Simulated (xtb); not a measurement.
**Geometry relaxation, with input and output: CH2F2OSi (charge +1) (part 1 of 4)**

- system: CH2F2OSi, charge +1, multiplicity 2
- method: GFN1-xTB, ALPB solvent hexadecane (xtb 6.7.1)

The input holds or restrains some coordinates. The geometry was optimised with GFN2-xTB.

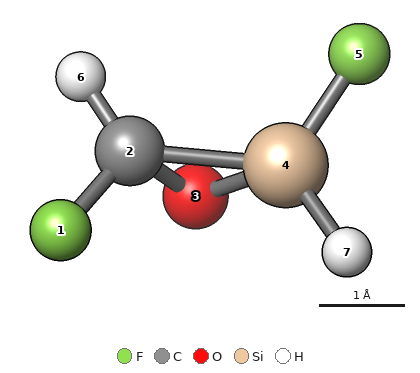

*The input geometry (ball-and-stick view, seen at a tilt; atoms are numbered from 1 in the order of the input).*

Bond lengths as drawn: C–F 1.35 Å, C–H 1.08 Å, C–O 1.46 Å, C–Si 1.84 Å, F–Si 1.60 Å, H–Si 1.43 Å and O–Si 1.64 Å.

**Input file (geo.gen)**
```
7 C
 F C O Si H
   1  1      0.86070000     -1.42620000      1.13025000
   2  2      0.22496000     -0.26182000      0.86497000
   3  3     -1.04390000     -0.48177000      0.18467000
   4  4     -0.06157000      0.29959000     -0.86882000
   5  1     -0.44230000      1.83692000     -1.08568000
   6  5      0.11403000      0.31005000      1.78025000
   7  5      0.40928000     -0.34487000     -2.05134000
```

**File .CHRG**
```
1
```

**File .UHF**
```
1
```

**File input.inp**
```
$constrain
   force constant=0.5
   distance: 5, 4, 1.445
$end
```

Launched with:
```bash
xtb geo.gen --alpb hexadecane --opt normal --input input.inp --gfn 1 --molden -P 1 > run.log 2> xtb.err
```

**Output**
```
* xtb version 6.7.1
   ID    Z sym.   atoms
    1    9 F      1, 5
    2    6 C      2
    3    8 O      3
    4   14 Si     4
    5    1 H      6, 7
constraining bond 5 4 to    1.4450000 Å, actual value:    1.5985517 Å

           -------------------------------------------------
          |                Calculation Setup                |
           -------------------------------------------------

          program call               : xtb geo.gen --alpb hexadecane --opt normal --input input.inp --gfn 1 --molden -P 1
          coordinate file            : geo.gen
          omp threads                :                     1

           -------------------------------------------------
          |                 G F N 1 - x T B                 |
           -------------------------------------------------

      * Hamiltonian:
        H0-scaling (s, p, d)           1.850000    2.250000    2.000000
        zeta-weighting                 0.000000
      * Dispersion:
        s8                             2.400000
        a1                             0.630000
        a2                             5.000000
        s9                             0.000000
      * Repulsion:
        kExp                           1.500000
        rExp                           1.000000
      * Coulomb:
        alpha                          2.000000
        third order                    atomic
        anisotropic                    false
      * Halogen bond correction:
        rad-scale                      1.300000
        damping                        0.440000

      * Solvation model:               ALPB
        Solvent                        hexadecane
        Parameter file                 internal GFN1-xTB/ALPB
        Dielectric constant                1.8800E+00
        Reference state                gsolv [1 M gas/solution]
        Free energy shift                  4.2243E-03 Eh       2.6508E+00 kcal/mol
        Temperature                        2.9815E+02 K
        Density                            6.6000E-01 kg/L
        Solvent mass                       8.6180E+01 g/mol
        Interaction kernel             P16
        Born radius scaling (c1)           1.4378E+00
        Born radii integrator          GBOBC
        Born offset                        0.0000E+00 a0       0.0000E+00 AA
        H-bond correction              false
        Ion screening                  false
        Surface tension                    1.0000E-05 Eh       1.5569E+01 dyn/cm
        Grid points                               230 per atom

          ...................................................
          :                      SETUP                      :
          :.................................................:
          :  # basis functions                  30          :
          :  # atomic orbitals                  29          :
          :  # shells                           15          :
          :  # electrons                        29          :
          :  # halogen bonds                     0          :
          :  max. iterations                   250          :
          :  Hamiltonian                  GFN1-xTB          :
          :  restarted?                      false          :
          :  GBSA solvation                   true          :
          :  PC potential                    false          :
          :  electronic temp.          300.0000000     K    :
          :  accuracy                    1.0000000          :
          :  -> integral cutoff          0.2500000E+02      :
          :  -> integral neglect         0.1000000E-07      :
          :  -> SCF convergence          0.1000000E-05 Eh   :
          :  -> wf. convergence          0.2000000E-04 e    :
          :  Broyden damping             0.4000000          :
          :  net charge                          1          :
          :  unpaired electrons                  1          :
          ...................................................

 iter      E             dE          RMSdq      gap      omega  full diag
   1    -19.5342142 -0.195342E+02  0.814E+00    5.65       0.0  T
   2    -19.6671234 -0.132909E+00  0.459E+00    5.25       1.0  T
   3    -19.6681010 -0.977553E-03  0.258E+00    6.01       1.0  T
   4    -19.6818730 -0.137720E-01  0.883E-01    5.36       1.0  T
   5    -19.6945399 -0.126669E-01  0.175E-01    5.67       1.0  T
   6    -19.6945300  0.989094E-05  0.753E-02    5.67       1.0  T
   7    -19.6945870 -0.570075E-04  0.145E-02    5.66       2.6  T
   8    -19.6945889 -0.187391E-05  0.348E-03    5.66      10.9  T
   9    -19.6945890 -0.801433E-07  0.107E-03    5.66      35.5  T
  10    -19.6945890 -0.769933E-08  0.669E-04    5.66      56.5  T
  11    -19.6945890 -0.688622E-08  0.138E-04    5.66     274.5  T
  12    -19.6945890 -0.268280E-09  0.107E-05    5.66    3535.0  T

   *** convergence criteria satisfied after 12 iterations ***

         #    Occupation            Energy/Eh            Energy/eV
      -------------------------------------------------------------
         1        2.0000           -1.0337662             -28.1302
       ...           ...                  ...                  ...
         9        2.0000           -0.7142800             -19.4365
        10        2.0000           -0.7098494             -19.3160
        11        2.0000           -0.7060598             -19.2129
        12        2.0000           -0.6898123             -18.7707
        13        2.0000           -0.6772175             -18.4280
        14        2.0000           -0.6626258             -18.0310
        15        1.0000           -0.5902614             -16.0618 (HOMO)
        16                         -0.3821511             -10.3989 (LUMO)
        17                         -0.3564762              -9.7002
        18                         -0.2916303              -7.9357
        19                         -0.2681815              -7.2976
        20                         -0.2228848              -6.0650
       ...                                ...                  ...
        29                          1.3329173              36.2705
      -------------------------------------------------------------
                  HL-Gap            0.2081102 Eh            5.6630 eV
             Fermi-level           -0.5563249 Eh          -15.1384 eV

 SCC (total)                   0 d,  0 h,  0 min,  0.004 sec
 SCC setup                      ...        0 min,  0.000 sec (  3.832%)
 Dispersion                     ...        0 min,  0.000 sec (  0.439%)
 classical contributions        ...        0 min,  0.000 sec (  0.179%)
 integral evaluation            ...        0 min,  0.001 sec ( 22.801%)
 iterations                     ...        0 min,  0.002 sec ( 34.222%)
 molecular gradient             ...        0 min,  0.002 sec ( 36.756%)
 printout                       ...        0 min,  0.000 sec (  1.527%)

         :::::::::::::::::::::::::::::::::::::::::::::::::::::
         ::                     SUMMARY                     ::
         :::::::::::::::::::::::::::::::::::::::::::::::::::::
         :: total energy             -19.568279925129 Eh    ::
         :: total w/o Gsasa/hb       -19.569811672198 Eh    ::
         :: gradient norm              0.472878849096 Eh/a0 ::
         :: HOMO-LUMO gap              5.662967270499 eV    ::
         ::.................................................::
         :: SCC energy               -19.694588985398 Eh    ::
         :: -> electrostatic           0.162352165854 Eh    ::
         :: -> Gsolv                  -0.046654159570 Eh    ::
         ::    -> Gelec               -0.048185906639 Eh    ::
         ::    -> Gsasa               -0.002692592146 Eh    ::
         ::    -> Ghb                  0.000000000000 Eh    ::
         ::    -> Gshift               0.004224339215 Eh    ::
         :: repulsion energy           0.085836034400 Eh    ::
         :: dispersion energy         -0.001626481928 Eh    ::
         :: halogen bond corr.         0.000000000000 Eh    ::
         :: add. restraining           0.042099507797 Eh    ::
         :: total charge               1.000000000000 e     ::
         :::::::::::::::::::::::::::::::::::::::::::::::::::::

      -----------------------------------------------------------
     |                   =====================                   |
     |                        A N C O P T                        |
     |                   =====================                   |
     |               Approximate Normal Coordinate               |
     |                Rational Function Optimizer                |
      -----------------------------------------------------------
      -----------------------------------------------------------
     |                   =====================                   |
     |                        A N C O P T                        |
     |                   =====================                   |
     |               Approximate Normal Coordinate               |
     |                Rational Function Optimizer                |
      -----------------------------------------------------------

          ...................................................
          :                      SETUP                      :
          :.................................................:
          :   optimization level            normal          :
          :   max. optcycles                   200          :
          :   ANC micro-cycles                  20          :
          :   degrees of freedom                15          :
          :.................................................:
          :   RF solver                   davidson          :
          :   write xtbopt.log                true          :
          :   linear?                        false          :
          :   energy convergence         0.5000000E-05 Eh   :
          :   grad. convergence          0.1000000E-02 Eh/α :
          :   maxmium RF displ.          1.0000000          :
          :   Hlow (freq-cutoff)         0.1000000E-01      :
          :   Hmax (freq-cutoff)         5.0000000          :
          :   S6 in model hess.         20.0000000          :
          ...................................................

generating ANC from exact Hessian ...
Using Lindh-Hessian (1995)
 Shifting diagonal of input Hessian by    0.0000000000000000
 Lowest  eigenvalues of input Hessian
    0.000000    0.000000    0.000000    0.000000    0.000000    0.000000
    0.024484    0.041889    0.088896    0.123885    0.166583    0.178760
    0.221561    0.276627    0.362768    0.576469    0.924974    1.251611
 Highest eigenvalues
    0.576469    0.924974    1.251611    1.554140    1.837235    3.832971

........................................................................
.............................. CYCLE    1 ..............................
........................................................................

 iter      E             dE          RMSdq      gap      omega  full diag
   1    -19.6945890 -0.196946E+02  0.686E-07    5.66       0.0  T
   2    -19.6945890  0.106581E-13  0.496E-07    5.66   76214.3  T
   3    -19.6945890 -0.177636E-13  0.902E-08    5.66  100000.0  T
     SCC iter.                  ...        0 min,  0.001 sec
     gradient                   ...        0 min,  0.002 sec
 * total energy  :   -19.5682799 Eh     change       -0.1730172E-11 Eh
   gradient norm :     0.4728776 Eh/α   predicted     0.0000000E+00 (-100.00%)
   displ. norm   :     0.1777823 α      lambda       -0.6589853E-01
   maximum displ.:     0.1182060 α      in ANC's #15, #11, #4, ...

........................................................................
.............................. CYCLE    2 ..............................
........................................................................

 iter      E             dE          RMSdq      gap      omega  full diag
   1    -19.7134498 -0.197134E+02  0.307E-01    5.27       0.0  T
   2    -19.7143304 -0.880586E-03  0.125E-01    5.22       1.0  T
   3    -19.7143955 -0.650901E-04  0.703E-02    5.18       1.0  T
   4    -19.7144290 -0.334959E-04  0.405E-02    5.21       1.0  T
   5    -19.7144395 -0.105581E-04  0.101E-02    5.20       3.8  T
   6    -19.7144397 -0.156586E-06  0.245E-03    5.20      15.5  T
   7    -19.7144397 -0.143432E-07  0.317E-04    5.20     119.2  T
   8    -19.7144397 -0.442743E-09  0.952E-05    5.20     396.9  T
   9    -19.7144397 -0.473825E-10  0.193E-05    5.20    1957.7  T
     SCC iter.                  ...        0 min,  0.001 sec
     gradient                   ...        0 min,  0.002 sec
 * total energy  :   -19.6122073 Eh     change       -0.4392736E-01 Eh
   gradient norm :     0.1402791 Eh/α   predicted    -0.3399067E-01 ( -22.62%)
   displ. norm   :     0.1309622 α      lambda       -0.1235101E-01
   maximum displ.:     0.0827381 α      in ANC's #11, #15, #1, ...

........................................................................
.............................. CYCLE    3 ..............................
........................................................................

 iter      E             dE          RMSdq      gap      omega  full diag
   1    -19.7232617 -0.197233E+02  0.176E-01    4.71       0.0  T
   2    -19.7234944 -0.232737E-03  0.718E-02    4.65       1.0  T
   3    -19.7234985 -0.403854E-05  0.353E-02    4.64       1.1  T
   4    -19.7234984  0.110639E-06  0.129E-02    4.65       2.9  T
   5    -19.7234990 -0.660570E-06  0.513E-03    4.64       7.4  T
   6    -19.7234995 -0.447521E-06  0.187E-03    4.65      20.2  T
   7    -19.7234995 -0.208221E-07  0.133E-04    4.65     283.2  T
   8    -19.7234995 -0.944844E-10  0.548E-05    4.65     689.4  T
     SCC iter.                  ...        0 min,  0.001 sec
     gradient                   ...        0 min,  0.002 sec
 * total energy  :   -19.6188254 Eh     change       -0.6618144E-02 Eh
   gradient norm :     0.0416315 Eh/α   predicted    -0.6281422E-02 (  -5.09%)
   displ. norm   :     0.0685052 α      lambda       -0.1457313E-02
   maximum displ.:     0.0359549 α      in ANC's #9, #11, #2, ...

........................................................................
.............................. CYCLE    4 ..............................
........................................................................

 iter      E             dE          RMSdq      gap      omega  full diag
   1    -19.7234800 -0.197235E+02  0.586E-02    4.38       0.0  T
   2    -19.7234900 -0.100770E-04  0.324E-02    4.35       1.2  T
   3    -19.7234941 -0.410328E-05  0.245E-02    4.36       1.5  T
   4    -19.7234992 -0.508348E-05  0.484E-03    4.36       7.8  T
   5    -19.7234993 -0.719551E-07  0.155E-03    4.36      24.4  T
   6    -19.7234993 -0.945848E-08  0.371E-04    4.36     101.9  T
   7    -19.7234993 -0.322213E-09  0.112E-04    4.36     338.5  T
   8    -19.7234993 -0.135358E-10  0.220E-05    4.36    1715.0  T
     SCC iter.                  ...        0 min,  0.001 sec
     gradient                   ...        0 min,  0.002 sec
 * total energy  :   -19.6199537 Eh     change       -0.1128271E-02 Eh
   gradient norm :     0.0248324 Eh/α   predicted    -0.7320749E-03 ( -35.12%)
   displ. norm   :     0.1129176 α      lambda       -0.1234358E-02
   maximum displ.:     0.0608580 α      in ANC's #2, #9, #3, ...
```

Timing: the xtb run behind this (7 atoms in its input) took 0.09 s of wall time on one thread of AMD EPYC 9R45 (Zen 5). The host was shared with other jobs.
